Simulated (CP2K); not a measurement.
**PM3 run of C4H10S2 (diethyl disulfide)**

Aim: the energy difference between two shapes of C4H10S2 (diethyl disulfide) at PM3, from 2 runs. 

The results are computed with CP2K 2026.2.

1 further run of the same task is left out (it didn't finish).

## (1) The system as given

C4H10S2: 16 atoms, total charge 0, spin state singlet. As SMILES, `CCSSCC`. The coordinates come from a GFN2-xTB relaxation. This is one conformer, not always the lowest.

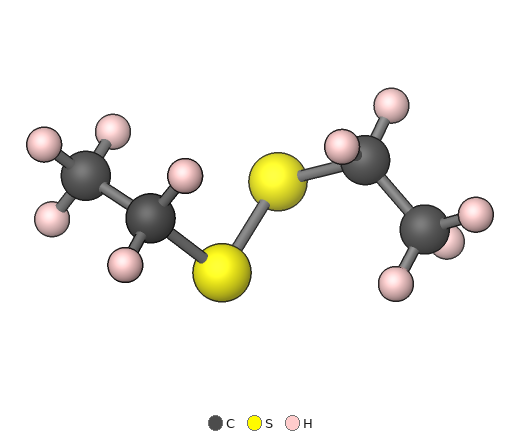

The structure, seen from a chosen angle (carbon dark grey, sulfur yellow, hydrogen pink).

## (2) Energy and gradient at PM3

Input file gas.inp:

```
&global
  project gas
  run_type ENERGY_FORCE
  print_level MEDIUM
&end global

&force_eval
  method QUICKSTEP
  &dft
    &qs
      method PM3
      eps_default 1.0E-10
      &se
        &coulomb
          cutoff [angstrom] 50
          rc_range [angstrom] 0
        &end coulomb
        &exchange
          cutoff [angstrom] 50
          rc_range [angstrom] 0
        &end exchange
      &end se
    &end qs
    &poisson
      periodic NONE
      poisson_solver ANALYTIC
    &end poisson
    &scf
      scf_guess ATOMIC
      eps_scf 1.0E-07
      max_scf 80
      &diagonalization
        algorithm STANDARD
      &end diagonalization
      &mixing
        method DIRECT_P_MIXING
        alpha 0.4
      &end mixing
    &end scf
    &print
      &moments
        periodic F
        reference COM
        max_moment 1
      &end moments
      &mo ON
        energies T
        occupation_numbers T
        ndigits 6
        &each
          qs_scf 0
        &end each
        add_last NUMERIC
      &end mo
      &hirshfeld OFF
      &end hirshfeld
    &end print
  &end dft
  &subsys
    &cell
      abc 16.7 18.2 15.7
      periodic NONE
    &end cell
    &coord
      C     -1.097750     2.421310    -1.006840
      C     -1.529070     1.052020    -0.528910
      S     -0.509310    -0.282440    -1.272440
      S      1.314910     0.055610    -0.459950
      C      1.274580    -0.982710     1.054400
      C      1.240020    -2.458950     0.723260
      H     -1.724360     3.189050    -0.557320
      H     -0.062370     2.609150    -0.729650
      H     -1.182890     2.487780    -2.088880
      H     -1.455360     0.960890     0.554640
      H     -2.545350     0.815920    -0.840090
      H      0.405960    -0.680230     1.639410
      H      2.181550    -0.708550     1.590080
      H      2.114600    -2.737320     0.140170
      H      1.225450    -3.047370     1.638670
      H      0.349380    -2.694180     0.143450
    &end coord
    &topology
      &center_coordinates
      &end center_coordinates
    &end topology
  &end subsys
  &print
    &forces ON
    &end forces
  &end print
&end force_eval
```

Run with:

```sh
$ OMP_NUM_THREADS=1 cp2k.psmp gas.inp > gas.out
```

The log of the run:

```text
CP2K| version string:                                       CP2K version 2026.2
[...]
 GLOBAL| Method name                                                        CP2K
[...]
 GLOBAL| Run type                                                   ENERGY_FORCE
[...]
                             - Atoms:                                         16
[...]
                             - Spherical basis functions:                     34
[...]
 Number of electrons:                                                         38
[...]
     1 P_Mix/Diag. 0.40E+00    0.0     0.84786427       -27.4289645648 -2.74E+01
[...]
    22 DIIS/Diag.  0.35E-07    0.0     0.00000006       -36.7841074928 -3.55E-14
  *** SCF run converged in    22 steps ***
  Core-core repulsion energy [eV]:                           3117.96525165871208
  Core Hamiltonian energy [eV]:                             -1489.50552106124974
  Two-electron integral energy [eV]:                        -5258.81239881181045
  Electronic energy [eV]:                                   -4118.91172046715474
  Total energy [eV]:                                        -1000.94646880844300
  Atomic reference energy [eV]:                              1000.55463813280437
  Heat of formation [kcal/mol]:                                -9.03583075347727
[...]
 SE_DIPOLE| Moment [Debye]          1.04628416      -0.29260119      -2.23079611
 SE_DIPOLE| Derivative [a.u.]       0.00000000       0.00000000       0.00000000
 ENERGY| Total FORCE_EVAL ( QS ) energy [hartree]            -36.784107492837890
 FORCES| Atomic forces [hartree/bohr]
 FORCES|   Atom     x               y               z               |f|
 FORCES|      1 -8.04103714E-03 -1.06539768E-02  5.66874525E-03   1.45017300E-02
 FORCES|      2  1.21357715E-02  1.48707088E-03 -1.18401946E-02   1.70199453E-02
 FORCES|      3 -3.41217581E-03  4.30454074E-03 -4.51446717E-03   7.11002311E-03
 FORCES|      4  5.26208070E-03 -4.81978510E-03  6.44113584E-04   7.16482407E-03
 FORCES|      5  9.66934411E-04 -5.34863360E-03 -1.63019570E-02   1.71841976E-02
 FORCES|      6  1.38710492E-03  1.24431571E-02  7.28540871E-03   1.44856273E-02
 FORCES|      7 -2.74596184E-03  5.53398217E-03  1.72272837E-03   6.41350591E-03
 FORCES|      8  6.87166161E-03  3.63281653E-03  1.45168820E-03   7.90724274E-03
 FORCES|      9 -3.77613257E-04  3.01853174E-03 -6.89334887E-03   7.53474514E-03
 FORCES|     10 -3.41671043E-03  1.97422500E-03  9.94780893E-03   1.07018866E-02
 FORCES|     11 -1.07761991E-02 -1.24958289E-03 -1.17058177E-03   1.09113788E-02
 FORCES|     12 -5.48043287E-03  4.28308406E-04  9.14240740E-03   1.06678117E-02
 FORCES|     13  8.01206847E-03  2.12617816E-03  7.36218501E-03   1.10867327E-02
[...]
```

Wall time 0.28 s (1 thread of Arm Neoverse V1, shared host).

## (3) The distorted shape at the same level

Input file job.inp:

```
&GLOBAL
 PROJECT job
 RUN_TYPE ENERGY_FORCE
 PRINT_LEVEL MEDIUM
&END GLOBAL

&FORCE_EVAL
 METHOD Quickstep
 &DFT
  &QS
   METHOD PM3
   EPS_DEFAULT 1.0E-10
   &SE
    &COULOMB
     CUTOFF [angstrom] 50
     RC_RANGE [angstrom] 0
    &END COULOMB
    &EXCHANGE
     CUTOFF [angstrom] 50
     RC_RANGE [angstrom] 0
    &END EXCHANGE
   &END SE
  &END QS
  &POISSON
   PERIODIC NONE
   POISSON_SOLVER ANALYTIC
  &END POISSON
  &SCF
   SCF_GUESS ATOMIC
   EPS_SCF 1.0E-07
   MAX_SCF 80
   &DIAGONALIZATION
    ALGORITHM STANDARD
   &END DIAGONALIZATION
   &MIXING
    METHOD DIRECT_P_MIXING
    ALPHA 0.4
   &END MIXING
  &END SCF
  &PRINT
   &MOMENTS
    PERIODIC F
    REFERENCE COM
    MAX_MOMENT 1
   &END MOMENTS
   &MO ON
    ENERGIES T
    OCCUPATION_NUMBERS T
    NDIGITS 6
    &EACH
     QS_SCF 0
    &END EACH
    ADD_LAST NUMERIC
   &END MO
   &HIRSHFELD OFF
   &END HIRSHFELD
  &END PRINT
 &END DFT
 &SUBSYS
  &CELL
   ABC 16.7 18.2 15.8
   PERIODIC NONE
  &END CELL
  &COORD
   C     -1.050977     2.398207    -0.958585
   C     -1.552746     1.004487    -0.539617
   S     -0.498841    -0.282298    -1.256016
   S      1.270846     0.083446    -0.376551
   C      1.202466    -0.957939     1.080618
   C      1.239175    -2.455054     0.731528
   H     -1.645832     3.177367    -0.488717
   H     -0.131505     2.574236    -0.792331
   H     -1.192242     2.435052    -2.096822
   H     -1.431141     1.036789     0.509757
   H     -2.538763     0.817633    -0.850366
   H      0.469796    -0.653266     1.583724
   H      2.098727    -0.694347     1.540723
   H      2.203048    -2.712260     0.171646
   H      1.163211    -3.015521     1.698515
   H      0.339344    -2.647074     0.139057
  &END COORD
  &TOPOLOGY
   &CENTER_COORDINATES
   &END CENTER_COORDINATES
  &END TOPOLOGY
 &END SUBSYS
 &PRINT
  &FORCES ON
  &END FORCES
 &END PRINT
&END FORCE_EVAL
```

Run with:

```sh
$ OMP_NUM_THREADS=1 cp2k.psmp job.inp > job.out
```

The log of the run:

```text
CP2K| version string:                                       CP2K version 2026.2
[...]
 GLOBAL| Method name                                                        CP2K
[...]
 GLOBAL| Run type                                                   ENERGY_FORCE
[...]
                             - Atoms:                                         16
[...]
                             - Spherical basis functions:                     34
[...]
 Number of electrons:                                                         38
[...]
     1 P_Mix/Diag. 0.40E+00    0.0     0.86565454       -27.2936152913 -2.73E+01
[...]
    22 DIIS/Diag.  0.38E-07    0.0     0.00000009       -36.7270298270  1.28E-13
  *** SCF run converged in    22 steps ***
  Core-core repulsion energy [eV]:                           3149.22199024547399
  Core Hamiltonian energy [eV]:                             -1490.77517663815979
  Two-electron integral energy [eV]:                        -5315.68024028233867
  Electronic energy [eV]:                                   -4148.61529677932958
  Total energy [eV]:                                         -999.39330653385548
  Atomic reference energy [eV]:                              1000.55463813280437
  Heat of formation [kcal/mol]:                                26.78094500810379
[...]
 SE_DIPOLE| Moment [Debye]          0.90571016      -0.16994236      -2.08122129
 SE_DIPOLE| Derivative [a.u.]       0.00000000       0.00000000       0.00000000
 ENERGY| Total FORCE_EVAL ( QS ) energy [hartree]            -36.727029827006135
 FORCES| Atomic forces [hartree/bohr]
 FORCES|   Atom     x               y               z               |f|
 FORCES|      1 -1.38716593E-01 -3.81197122E-02 -6.15949081E-02   1.56490697E-01
 FORCES|      2  4.62911480E-02  3.19188423E-02 -1.60302574E-02   5.84692400E-02
 FORCES|      3 -6.80214278E-03 -4.30903818E-03 -1.18423624E-02   1.43205623E-02
 FORCES|      4  1.08226597E-02  5.62047098E-03 -1.68929399E-02   2.08348524E-02
 FORCES|      5  9.22717575E-02 -6.92493100E-02 -9.88728085E-02   1.51938726E-01
 FORCES|      6  9.97825885E-03  1.28271170E-02  1.55771616E-02   2.25110761E-02
 FORCES|      7 -9.22698477E-03  6.85658241E-03  1.13929984E-03   1.15519684E-02
 FORCES|      8  1.33047468E-01  1.95617820E-02  2.85648709E-02   1.37478158E-01
 FORCES|      9  8.64971927E-06  7.56258823E-03  2.19321397E-02   2.31993872E-02
 FORCES|     10 -7.00830020E-03 -8.44748194E-03  3.54919467E-02   3.71504308E-02
 FORCES|     11 -3.48075027E-02 -6.01647632E-03 -8.10805084E-03   3.62422505E-02
 FORCES|     12 -1.23219693E-01  3.68670276E-02  8.85988128E-02   1.56179448E-01
 FORCES|     13  4.63509420E-02  1.06445490E-02  2.83104541E-02   5.53461657E-02
[...]
```

Run time: 0.28 s. Hardware: 1 thread of Arm Neoverse V1, shared host.

## (4) Summary of results

At PM3:

| quantity | value |
| --- | --- |
| first shape: total energy | -36.78411 Eh |
| first shape: dipole moment | 2.48 D |
| first shape: HOMO energy | -9.49 eV |
| first shape: heat of formation at this unrelaxed shape | -9.0 kcal/mol |
| first shape: largest force on an atom | 0.884 eV/Å |
| distorted shape: total energy | -36.72703 Eh |
| distorted shape: dipole moment | 2.28 D |
| distorted shape: HOMO energy | -9.49 eV |
| distorted shape: heat of formation at this unrelaxed shape | 26.8 kcal/mol |
| distorted shape: largest force on an atom | 8.047 eV/Å |
| energy change with the atoms displaced | 1.553 eV |

**Reading.** With the atoms displaced the energy rises by 1.55 eV (150 kJ/mol). The first shape isn't relaxed at this level, so the change isn't measured from a minimum. The largest force (first shape) is 0.88 eV/Å: the shape isn't a stationary point for this species at this level.
